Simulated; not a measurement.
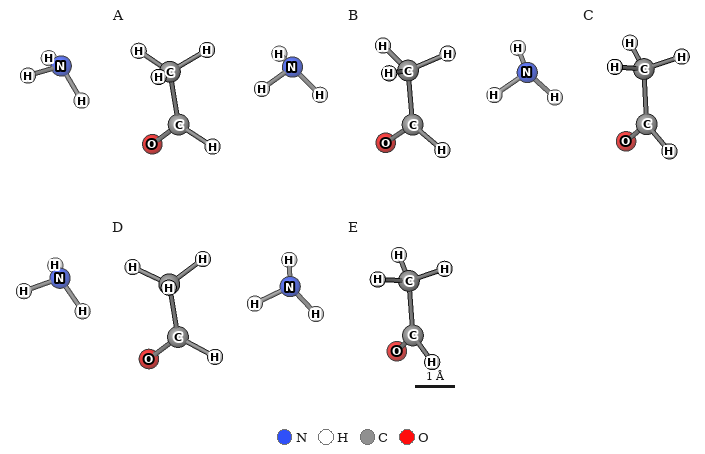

5 geometries from one relaxation of C2H7NO (coarse preliminary run), in shuffled order. A ball-and-stick model, seen at a tilt.

All numbers below come from an electronic-structure code, RKS PBE-D4/def2-SVP. (force threshold 0.03 eV/Å; at most 250 steps)

> Order the frames from highest to lowest energy.

E, C, B, A, D. They are steps 0, 4, 7, 9, 18, at +4.46 kcal/mol, +2.32 kcal/mol, +1.89 kcal/mol, +0.57 kcal/mol relative to the last. After 17 accepted moves (18 points after the start) the energy has fallen by 4.46 kcal/mol. Largest force component: 1 eV/Å at the start, 0.019 eV/Å at the end. The line search rejected the trial step at point 2 of the run, counted from 0. The atom that moves furthest after the best rigid fit is an H atom (1.07 Å). By element the largest moves are H 1.07 Å, O 0.52 Å, N 0.37 Å, C 0.23 Å. Near-neighbour distances that change, for instance: C–H 1.108 → 1.134 Å, C–H 1.090 → 1.112 Å, C–O 1.201 → 1.220 Å, H–N 1.012 → 1.030 Å. Bond angles that change, for instance: H–C–H 108.1° → 110.9°, H–C–H 108.3° → 105.5°, H–N–H 107.5° → 104.9°.

Limits of the set-up: the start holds two separate molecules, 2.3 Å apart at their closest, whose relative position is a soft coordinate.

Cost: the run behind this (11 atoms in its input) took 17 s of wall time on 4 threads of Arm Neoverse V1. Launch command: `dft run in.yaml --threads 4 --pin off --events-out ev --progress --plain --max-ram 9574MiB`. The host was shared, so the time is rough. The program was a development build.
